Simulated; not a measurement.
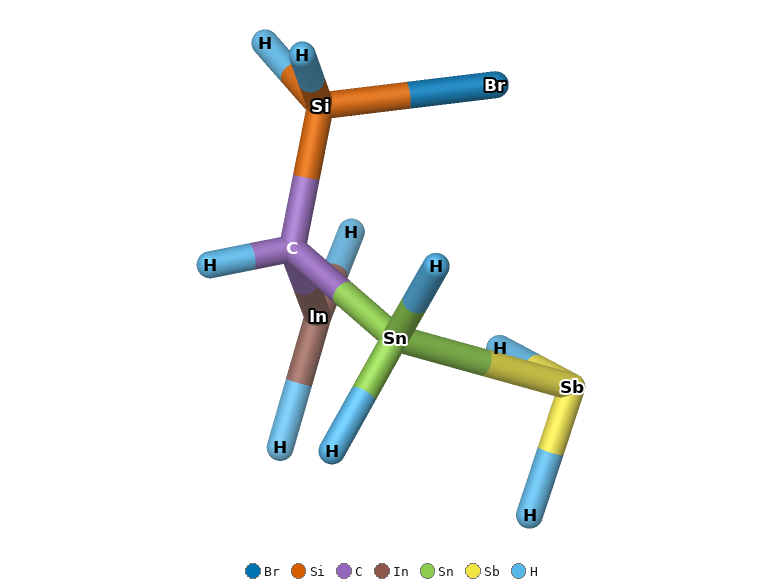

The picture shows a molecular structure as a stick model.

What is the molecular formula?

Answer. CH9BrInSbSiSn, 15 atoms: 1 carbon, 9 hydrogen, 1 bromine, 1 indium, 1 antimony, 1 silicon and 1 tin.

What is the point group of this geometry?

Answer. C1.

How many bonds of each kind are drawn?

Answer. 2 Si–H, 2 In–H, 2 Sn–H, 2 Sb–H, 1 Br–Si, 1 C–Si, 1 C–In, 1 C–Sn, 1 Sb–Sn, 1 C–H.

More results for the same structure follow; atom numbers are the same in all pictures, views and colours differ. The geometry was computed by an optimisation with PBE0-D4/def2-TZVP.

**Vibrations**

Harmonic vibrations computed with RKS PBE0-D4/def2-TZVP, core potentials on In, Sb, Sn at a stationary point of the same level.

How many vibrational modes are there, and where do they lie?

Answer. 39 modes: 28, 36, 61, 63, 97, 109, 165, 179, 234, 271, 329, 356, 386, 445, 449, 482, 536, 547, 565, 584, 613, 627, 707, 709, 776, 809, 841, 870, 962, 987, 1815, 1822, 1839, 1914, 1925, 1960, 2213, 2219, 3074 cm⁻¹.

**Electronic properties**

Method: RKS BHLYP-D4/def2-TZVPP, core potentials on In, Sb, Sn.

Give the LUMO energy (Kohn–Sham orbital) at this level.

Answer. −1.09 eV.

What is the HOMO energy (Kohn–Sham orbital)?

Answer. −7.98 eV.

Give the dispersion correction at this level.

Answer. −103.9 kJ/mol.

**Dipole moment**

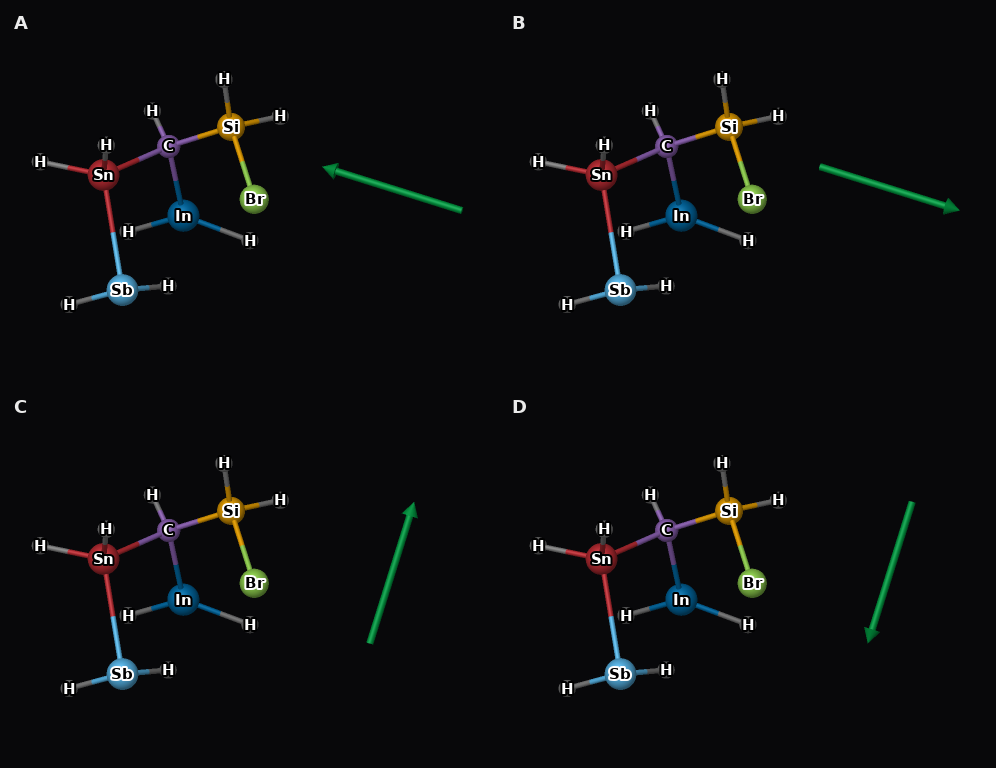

The same molecule four times, each with an arrow. Method: RKS PBE-D4/def2-TZVPP, core potentials on In, Sb, Sn.

Which arrow points along the dipole moment, from the negative to the positive end?

Answer. A. The dipole moment is 1.59 D.

**Charges**

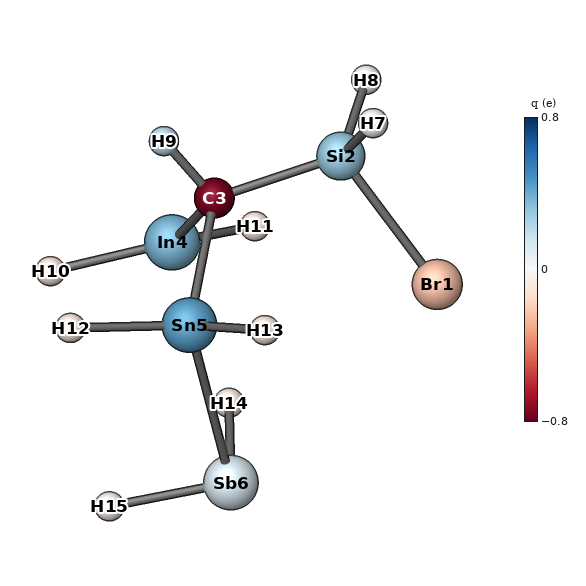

Atoms are coloured by their Mulliken charges. Method: RKS ωB97M-V/def2-TZVPP, core potentials on In, Sb, Sn.

List the Mulliken charges.

| atom | value (e) |
| --- | --- |
| Br1 | −0.23 |
| Si2 | 0.30 |
| C3 | −0.75 |
| In4 | 0.36 |
| Sn5 | 0.42 |
| Sb6 | 0.12 |
| H7 | −0.01 |
| H8 | −0.01 |
| H9 | 0.20 |
| H10 | −0.08 |
| H11 | −0.07 |
| H12 | −0.07 |
| H13 | −0.06 |
| H14 | −0.07 |
| H15 | −0.04 |

Mulliken values depend strongly on the basis set and can even reverse the polarity of a bond.

Wall-clock times with 15 atoms in the input: PBE-D4/def2-TZVPP single point, 6 s; BHLYP-D4/def2-TZVPP single point, 7 s; wB97M-V/def2-TZVPP single point, 8.5 s; PBE0-D4/def2-TZVP relaxation, 73 s; PBE0-D4/def2-TZVP vibrational analysis, 3.8 min. They ran on one NVIDIA H100 GPU, with 4 threads of AMD EPYC 7R13. Launch command: `dft run in.yaml --threads 4 --pin off --events-out ev --progress --plain --max-ram 66560MiB --backend cuda --devices 0, --max-vram 37GiB`. The times give a sense of scale, and aren't a controlled comparison. The hosts and some GPUs were shared, and the program was a development build.
